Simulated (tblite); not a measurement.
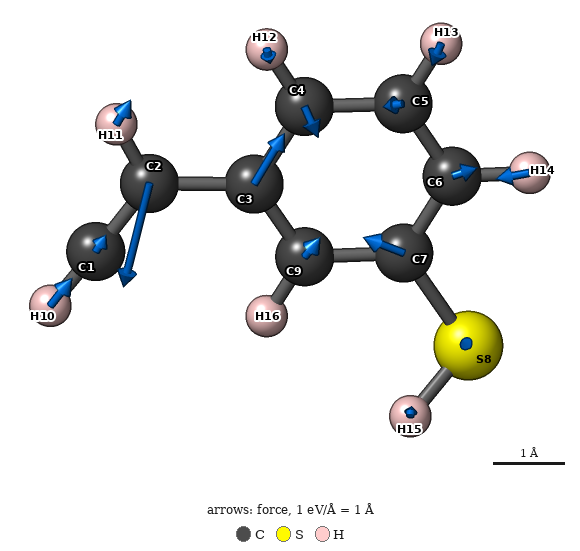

Starting geometry of C8H7S (multiplicity 2) with the computed forces as blue arrows. The picture is a ball-and-stick view, seen at a tilt.

These are results of tblite, GFN2-xTB geometry optimisation, gas phase, not measurements. 

What follows when this structure is relaxed?

It isn't relaxed: the largest force vector, on C2, is 1.65 eV/Å. The final displacements have little in common with the starting forces (cosine between the two patterns 0.18). H10 moves most after the best rigid fit: 0.51 Å. Largest moves by element: H 0.51 Å, S 0.25 Å, C 0.18 Å. Among the contacts that change: C3–C4 1.412 → 1.393 Å, C2–H11 1.082 → 1.099 Å, C7–C9 1.400 → 1.383 Å, C2–C3 1.479 → 1.463 Å. Among the angles between lasting bonds that change: C2–C1–H10 178.4° → 139.1°, C3–C2–H11 117.8° → 113.3°, C2–C3–C9 122.9° → 120.2°. Among other motions, torsion angles change about C7–S8 by about 35°. Over 63 geometry steps the energy falls by 22.1 kJ/mol. The run took 0.37 s on 1 thread of Arm Neoverse V2 (shared host).
